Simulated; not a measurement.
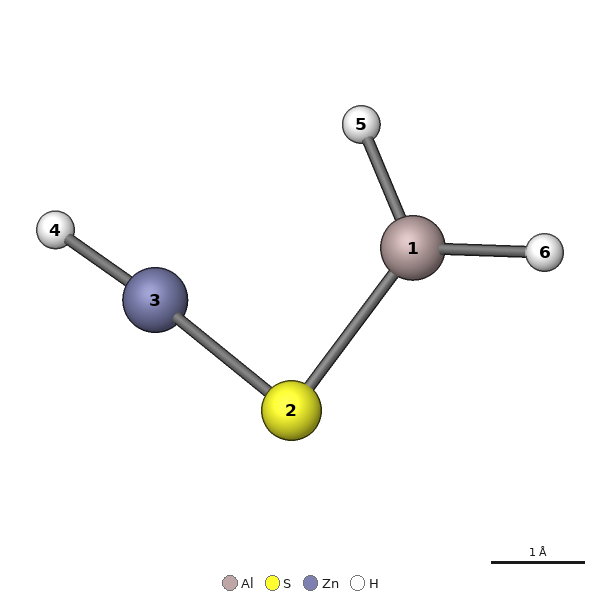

The computed structure is the end point of a PBE-D4/def2-SVP optimisation. No frequency run is at hand to confirm it as a minimum.

Which atoms are bonded, and how long are the bonds?

```
  bond  length (Å)
Al1–S2       2.183
Al1–H5       1.613
Al1–H6       1.593
S2–Zn3       2.204
Zn3–H4       1.534
```

The run behind this (6 atoms in its input) needed 27 s of wall time on 2 threads of Arm Neoverse V1. The host was shared, so the time is rough. The program was a development build.
